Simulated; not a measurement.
**Barriers and T(E) in Si/CaF2/CoSi2**

Aim: where the metal's Fermi level sits in the semiconductor's gap in Si/CaF2/CoSi2, and what the stack passes. The semiconductor is Si diamond(111), undoped, with its far face capped by hydrogen, and the metal is CoSi2 fluorite(111), with CaF2 fluorite(111) between them (whole trilayers). After relaxation the nearest pair at the metal is Si–F at 3.82 Å, at a slant, too long for a bond. The common net has a side of 3.882 Å, which strains the semiconductor by +0.4 %, the layer between by -0.4 % and the metal by +2.4 %, against typed lattice constants near PBE's. The first steps treat the bulk crystals alone.

Main program and level: unnamed code; PBE DFT, plane waves, PAW files, in the first sound run; inputs show where later runs differ.

## 1. The starting structure

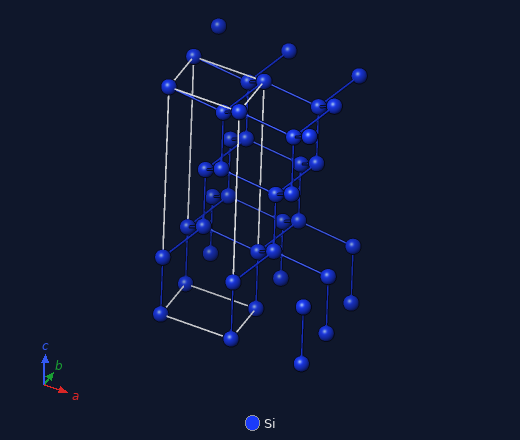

Start, viewed slightly off an axis; silicon blue. 2×2×1 cells are drawn. Bonds to atoms that aren't drawn are left out. Some periodic images of atoms are drawn too.

## 2. Layer spacing of the electrode, 6 atoms, electrode Si diamond(111)

The electrode is held to the junction's net and relaxed along the normal; its spacing is used for the ideal lead layers.

The input, input.yaml:

```yaml
crystal:
  lattice:
    - [3.882, 0.0, 0.0]
    - [-1.941, 3.3619106175, 0.0]
    - [0.0, 0.0, 9.4500970325]
  atoms:
    - { symbol: Si, position: [0.0, 0.0, 0.0] }
    - { symbol: Si, position: [0.0, 0.0, 0.25] }
    - { symbol: Si, position: [0.3333333333, 0.6666666667, 0.3333333333] }
    - { symbol: Si, position: [0.3333333333, 0.6666666667, 0.5833333333] }
    - { symbol: Si, position: [0.6666666667, 0.3333333333, 0.6666666667] }
    - { symbol: Si, position: [0.6666666667, 0.3333333333, 0.9166666667] }
kpoints:
  mp_grid: { grid: [12, 12, 3] }
scf:
  occupations: { method: fermi_dirac, width: 0.1 }
  max_iter: 150
hamiltonian:
  xc: pbe
relax:
  f_tol: 0.01
  max_steps: 40
  cell: { fix: [a, b, angles] }
```

Command:

```sh
> dft run input.yaml --threads 8 --pin off --max-ram 24576MiB --backend cpu --events-out ev --progress --plain --runs-dir out
```

Numbers of over 12 decimals in the logs are rounded to 6 here.

The log of the run:

```text
Engine: dft, aarch64-unknown-linux-gnu
Pseudopotentials: kind: paw
Pseudopotential: Si, paw, valence charge 4, recommended cutoff 420 eV (normal), Si.paw
Functional definition: PBE
  parameter kappa = 0.804
  parameter beta = 0.066725
  exchange = pbe_x(kappa = kappa, mu = beta*pi^2/3)
  correlation = pbe_c(beta = beta)
Crystal: 6 atoms, lattice volume = 123.333 Å³
Basis set: ecut = 420 eV, 2467 PW (Γ), exchange–correlation on 54×54×128 points (8 copies of the dense FFT grid, shifted against one another)
Bands: 18, of which v1, the nominal top of the filled ones, is band 12 counted from 1 (11 counted from 0)
Symmetry: 36 space group operations
Space group: R-3m (ITA 166), of the structure as read, at distance tolerance 5.0e-5 Å
k-points: 50 of 432
Non-local potential: Si, projectors of the file, l = 0: 2, l = 1: 2, l = 2: 2
PAW form: soft (Blöchl's): semilocal exchange-correlation on the pseudo side does not see the compensation charge
PAW one-centre angular grid: Si, 110 points (default); XC on 64 Gauss nodes
Initial density: superposition of atomic densities (neutral atoms: chi_scale 0, normalization atom), corrected by the library's trained network
Initial wavefunctions: pseudopotential atomic-orbital guess
Functional: x = pbe(κ = 0.804, μ = 0.219515), c = pbe(β = 0.066725)
SCF iter   1: F=—  HF=-3814.857479 eV  |F-HF|=—  |Δ(HF+E_count)|=         —  Δρ=1.33e-3  dr2=1.50e-3  ethr=1.77e-3  ⟨swp⟩=6.6  Hψ=5621  notcnv=0
preconditioner: auto → Resta (q_TF=auto, 2.077 Å⁻¹)  ε∞=5.4  [insulator: Δε(μ)=0.725 eV  Ē_g=7.813 eV  σ=0.100 eV  W_gap=0.94  n_scr=24 (ndim 8)  ℏωp=16.4 eV  f_vac=0.000  D(μ)=0.04/eV (n_scr^D=0)  ε∞_Penn≈5.4]
SCF iter   2: F=—  HF=-3814.858388 eV  |F-HF|=—  |Δ(HF+E_count)|=   9.09e-4  Δρ=7.17e-4  dr2=4.62e-4  ethr=6.25e-6  ⟨swp⟩=2.2  Hψ=1805  notcnv=0
SCF iter   3: F=—  HF=-3814.858536 eV  |F-HF|=—  |Δ(HF+E_count)|=   1.48e-4  Δρ=8.31e-5  dr2=1.19e-5  ethr=1.93e-6  ⟨swp⟩=2.0  Hψ=1500  notcnv=0
SCF iter   4: F=—  HF=-3814.858549 eV  |F-HF|=—  |Δ(HF+E_count)|=   1.28e-5  Δρ=2.21e-5  dr2=8.99e-7  ethr=4.98e-8  ⟨swp⟩=2.0  Hψ=1500  notcnv=0
iter 5 did not close the SCF: its close was put off for the readings that it lacked (scf_convergence_deferred on its scf_iter line)
SCF iter   5: F=-3814.858550 eV  HF=-3814.858550 eV  |F-HF|=2.78e-8  |Δ(HF+E_count)|=   1.08e-6  Δρ=5.17e-6  dr2=1.83e-8  ethr=3.75e-9  ⟨swp⟩=2.0  Hψ=1499  notcnv=0
SCF iter   6: F=-3814.858550 eV  HF=-3814.858550 eV  |F-HF|=1.21e-10  |Δ(HF+E_count)|=   3.26e-8  Δρ=1.66e-6  dr2=2.29e-9  ethr=7.61e-11  ⟨swp⟩=2.1  Hψ=2995  notcnv=0
SCF 1 converged in 6 iterations: F = -3814.858550 eV  dr2 = 2.29e-9
  greatest PAW one-centre occupation: 0.633 electrons in one spin orbital (limit 2), on the Si atom at site 5 (counted from 0), in its partial waves of l = 0
relax step   1: F+E_penalty+E_count = -3814.85855036 eV  Δ(F+E_penalty+E_count) = +0.000e0 eV  max|allowed force component| = 6.542e-2 eV/Å  Δτ_max = 0.0000 Å  P = -0.405 GPa  Ω = 123.333 Å³  fix = [a, b, alpha, beta, gamma]  reactions: a -0.806, b -0.806 GPa  (6 SCF iters, dr2 threshold 1.00e-7 eV, accepted)
Crystal: 6 atoms, lattice volume = 123.390 Å³
Initial density: handed on by an earlier stage of this run
Initial wavefunctions: those handed on with the density
iter 1 solved again at ethr=6.05e-8 eV; its pass at ethr=3.10e-3 eV (dr2=1.45e-5 eV) is discarded
SCF iter   1: F=—  HF=-3814.859054 eV  |F-HF|=—  |Δ(HF+E_count)|=         —  Δρ=1.48e-4  dr2=2.08e-5  ethr=6.05e-8  ⟨swp⟩=2.7  Hψ=5813  notcnv=0
preconditioner: auto → Resta (q_TF=auto, 2.077 Å⁻¹)  ε∞=5.4  [insulator: Δε(μ)=0.707 eV  Ē_g=7.813 eV  σ=0.100 eV  W_gap=0.93  n_scr=24 (ndim 8)  ℏωp=16.4 eV  f_vac=0.000  D(μ)=0.04/eV (n_scr^D=0)  ε∞_Penn≈5.4]
SCF iter   2: F=—  HF=-3814.859057 eV  |F-HF|=—  |Δ(HF+E_count)|=   3.42e-6  Δρ=8.18e-5  dr2=6.17e-6  ethr=6.05e-8  ⟨swp⟩=1.2  Hψ=972  notcnv=0
SCF iter   3: F=-3814.859056 eV  HF=-3814.859056 eV  |F-HF|=2.40e-8  |Δ(HF+E_count)|=   8.33e-7  Δρ=5.87e-6  dr2=4.95e-8  ethr=1.65e-9  ⟨swp⟩=3.0  Hψ=3635  notcnv=0
SCF 2 converged in 3 iterations: F = -3814.859056 eV  dr2 = 4.95e-8
relax step   2: F+E_penalty+E_count = -3814.85905631 eV  Δ(F+E_penalty+E_count) = -5.060e-4 eV  max|allowed force component| = 1.589e-2 eV/Å  Δτ_max = 0.0017 Å  P = -0.449 GPa  Ω = 123.390 Å³  energy of the carried Pulay correction = -7.619e-6 eV  fix = [a, b, alpha, beta, gamma]  reactions: a -0.748, b -0.748 GPa  (3 SCF iters, dr2 threshold 3.97e-7 eV, accepted)
Crystal: 6 atoms, lattice volume = 123.468 Å³
iter 1 solved again at ethr=2.62e-8 eV; its pass at ethr=3.10e-3 eV (dr2=6.29e-6 eV) is discarded
SCF iter   1: F=—  HF=-3814.859091 eV  |F-HF|=—  |Δ(HF+E_count)|=         —  Δρ=7.87e-5  dr2=9.12e-6  ethr=2.62e-8  ⟨swp⟩=2.6  Hψ=5839  notcnv=0
preconditioner: auto → Resta (q_TF=auto, 2.077 Å⁻¹)  ε∞=5.4  [insulator: Δε(μ)=0.707 eV  Ē_g=7.810 eV  σ=0.100 eV  W_gap=0.93  n_scr=24 (ndim 8)  ℏωp=16.4 eV  f_vac=0.000  D(μ)=0.04/eV (n_scr^D=0)  ε∞_Penn≈5.4]
SCF iter   2: F=—  HF=-3814.859096 eV  |F-HF|=—  |Δ(HF+E_count)|=   4.50e-6  Δρ=4.23e-5  dr2=2.67e-6  ethr=2.62e-8  ⟨swp⟩=2.0  Hψ=1428  notcnv=0
SCF iter   3: F=-3814.859095 eV  HF=-3814.859095 eV  |F-HF|=2.41e-8  |Δ(HF+E_count)|=   6.65e-7  Δρ=4.02e-6  dr2=3.22e-8  ethr=2.37e-10  ⟨swp⟩=3.6  Hψ=3885  notcnv=0
SCF 3 converged in 3 iterations: F = -3814.859095 eV  dr2 = 3.22e-8
relax step   3: F+E_penalty+E_count = -3814.85909507 eV  Δ(F+E_penalty+E_count) = -3.877e-5 eV  max|allowed force component| = 8.318e-4 eV/Å  Δτ_max = 0.0003 Å  P = -0.505 GPa  Ω = 123.468 Å³  energy of the carried Pulay correction = -1.813e-5 eV  fix = [a, b, alpha, beta, gamma]  reactions: a -0.750, b -0.750 GPa  (3 SCF iters, dr2 threshold 5.69e-8 eV, accepted)
Initial wavefunctions: pseudopotential atomic-orbital guess (no wavefunctions were taken with the density)
iter 1 solved again at ethr=5.40e-8 eV; its pass at ethr=3.10e-3 eV (dr2=1.30e-5 eV) is discarded
SCF iter   1: F=—  HF=-3814.859106 eV  |F-HF|=—  |Δ(HF+E_count)|=         —  Δρ=4.37e-6  dr2=3.67e-8  ethr=5.40e-8  ⟨swp⟩=3.2  Hψ=8272  notcnv=0
preconditioner: auto → Resta (q_TF=auto, 2.077 Å⁻¹)  ε∞=5.4  [insulator: Δε(μ)=0.708 eV  Ē_g=7.810 eV  σ=0.100 eV  W_gap=0.93  n_scr=24 (ndim 8)  ℏωp=16.4 eV  f_vac=0.000  D(μ)=0.04/eV (n_scr^D=0)  ε∞_Penn≈5.4]
SCF iter   2: F=—  HF=-3814.859113 eV  |F-HF|=—  |Δ(HF+E_count)|=   6.42e-6  Δρ=2.73e-6  dr2=1.38e-8  ethr=1.53e-10  ⟨swp⟩=2.1  Hψ=1505  notcnv=0
SCF iter   3: F=—  HF=-3814.859113 eV  |F-HF|=—  |Δ(HF+E_count)|=   1.62e-8  Δρ=7.11e-7  dr2=8.50e-10  ethr=5.77e-11  ⟨swp⟩=2.0  Hψ=1456  notcnv=0
SCF iter   4: F=-3814.859113 eV  HF=-3814.859113 eV  |F-HF|=3.87e-11  |Δ(HF+E_count)|=  8.61e-10  Δρ=2.76e-7  dr2=5.95e-11  ethr=1.00e-12  ⟨swp⟩=3.1  Hψ=3778  notcnv=0
SCF 4 converged in 4 iterations: F = -3814.859113 eV  dr2 = 5.95e-11
relax step   4: F+E_penalty+E_count = -3814.85911290 eV  Δ(F+E_penalty+E_count) = -1.783e-5 eV  max|allowed force component| = 8.434e-4 eV/Å  Δτ_max = 0.0000 Å  P = -0.505 GPa  Ω = 123.468 Å³  fix = [a, b, alpha, beta, gamma]  reactions: a -0.749, b -0.749 GPa  stress off target by 1.50e-2 GPa on what of the cell is left free  SCF on the basis re-selected at this cell (its energy is not comparable with the rows above)  (4 SCF iters)
basis re-selected at this cell: Δ(F+E_penalty+E_count) = -1.783e-5 eV, ΔP = +0.000 GPa vs the last step (what re-selecting the basis moved, of the pressure what is left beyond the Pulay correction that the steps carried, after the strain that the cell walked since its last selection, with what the two solves' SCF thresholds leave and, on support functions, any second-order correction that the steps lacked; it is no m [...]
SCF converged after 4 iterations
Free energy (F): -3814.859113 eV
Harris-Foulkes:  -3814.859113 eV  (|F-HF|=3.87e-11)
Internal energy: -3814.856924 eV  (E = F + TS)
E sigma→0 (E₀):  -3814.858018 eV
Entropy (-TS):   -0.002189 eV (-0.365 meV/atom)
Fermi energy:    6.268376 eV
--- Per-component energies (eV) ---
  E_band       = 23.011041
  E_kinetic    = 239.839271
  E_local      = -169.479470  (includes V_loc(G=0)·N_el)
  E_nonlocal   = 155.037469
  E_hartree    = 45.726130
  E_xc         = -330.114434
  E_vxc        = -279.128103  (∫ρ·V_xc dr)
  E_paw        = -3076.517531  (= ΣΔE_a)
  E_vpaw       = -14.710486  (= ΣTr[D̂ρ^β])
  E_aug_tail   = 0.000038  (compensation charges beyond the density's cutoff)
  E_ewald      = -679.348397
  E_smearing   = -0.002189  (= −TS)
  E_closure    = 0.000000  (closes the sum)
  Σ components = -3814.859113   (vs F -3814.859113, Δ=0.00e0)
--- Forces (eV/Å), atoms counted from 1 ---
  atom   1  Si    -0.00000000     0.00000000    -0.00084341
  atom   2  Si     0.00000000    -0.00000000     0.00084341
  atom   3  Si    -0.00000000     0.00000000    -0.00084341
  atom   4  Si     0.00000000    -0.00000000     0.00084341
  atom   5  Si    -0.00000000     0.00000000    -0.00084341
  atom   6  Si     0.00000000    -0.00000000     0.00084341
  max |Σ_I F_I| component: 2.47e-17 eV/Å
--- Stress (GPa, compression-positive) ---
       -0.749475      -0.000000      -0.000000
       -0.000000      -0.749475      -0.000000
       -0.000000      -0.000000      -0.014993
  P = ⅓ Tr σ = -0.5046 GPa (-5.046 kbar)
--- Relaxed structure (3 steps of the walk, 3 accepted, 1 SCFs on fresh bases) ---
  F+E_penalty+E_count = -3814.85911290 eV   max|allowed force component| = 8.434e-4 eV/Å   (the final SCF, on the basis selected at the relaxed cell)
  cell:  # Å, volume = 123.4684 Å³
    - [3.882000, 0, 0]
    - [-1.941000, 3.361911, 0]
    - [0, 0, 9.460500]
  atoms:
    - { symbol: Si, position: [0, 0, -0.000214324] }
    - { symbol: Si, position: [0, 0, 0.250214] }
    - { symbol: Si, position: [0.333333, 0.666667, 0.333119] }
    - { symbol: Si, position: [0.333333, 0.666667, 0.583548] }
    - { symbol: Si, position: [0.666667, 0.333333, 0.666452] }
    - { symbol: Si, position: [0.666667, 0.333333, 0.916881] }
```

Wall time 3 s (8 threads of Arm Neoverse V2, shared host); peak memory 0.52 GiB.

Relaxation path:

| step | energy less that of the first step (eV) | largest force component (eV/Å) | pressure (GPa) | volume (Å³) |
| --- | --- | --- | --- | --- |
| 1 | 0.0000 | 0.0654 | -0.40 | 123.33 |
| 2 | -0.0005 | 0.0159 | -0.45 | 123.39 |
| 3 | -0.0005 | 0.0008 | -0.51 | 123.47 |
| 4* | -0.0006 | 0.0008 | -0.50 | 123.47 |

Relaxation steps marked * repeat the geometry before them on a plane-wave basis chosen anew for their cell, so energy and pressure can jump there.

Forces are held to the 36 operations that the run works with; a distortion that breaks them can't arise in this run.

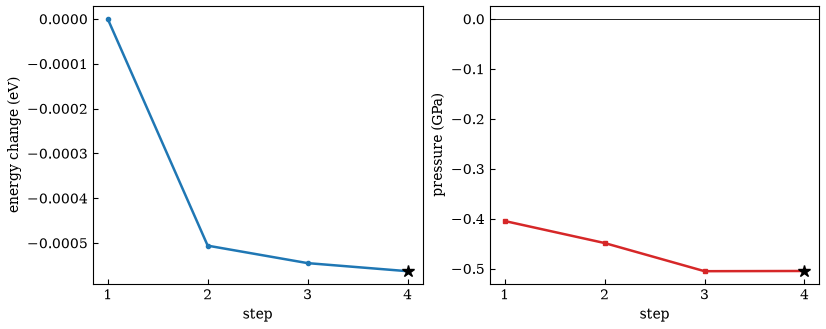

Energy and pressure along the relaxation. Stars mark steps on a basis chosen anew.

| conventional cell, symmetrised | before | after | change |
| --- | --- | --- | --- |
| a (Å) | 3.882 | 3.882 | +0.0 % |
| b (Å) | 3.882 | 3.882 | +0.0 % |
| c (Å) | 9.450 | 9.461 | +0.1 % |
| volume (Å³/atom) | 20.56 | 20.58 | +0.1 % |

Final coordinates:

```cif
data_structure
_symmetry_space_group_name_H-M 'P 1'
_symmetry_Int_Tables_number 1
_cell_length_a 3.8820
_cell_length_b 3.8820
_cell_length_c 9.4605
_cell_angle_alpha 90.000
_cell_angle_beta 90.000
_cell_angle_gamma 120.000
_cell_volume 123.47
loop_
_atom_site_label
_atom_site_type_symbol
_atom_site_fract_x
_atom_site_fract_y
_atom_site_fract_z
_atom_site_occupancy
Si1 Si 0.00000 0.00000 0.99979 1
Si2 Si 0.00000 0.00000 0.25021 1
Si3 Si 0.33333 0.66667 0.33312 1
Si4 Si 0.33333 0.66667 0.58355 1
Si5 Si 0.66667 0.33333 0.66645 1
Si6 Si 0.66667 0.33333 0.91688 1
```

This step gave:

```
free energy  : -3814.8591 eV
Fermi energy : 6.268 eV
pressure     : -0.5046 GPa
```

(Part 1 of 6 ends here.)

[Logs are printed without paths, hosts, clocks, repeated set-up lines and the standing remarks that a program may print on its own settings, such as how far it seeks lower states.]

[Hosts, paths, dates, database ids (printed as entryN), source tags and the programs' standing remarks are cut or masked in the printed files.]
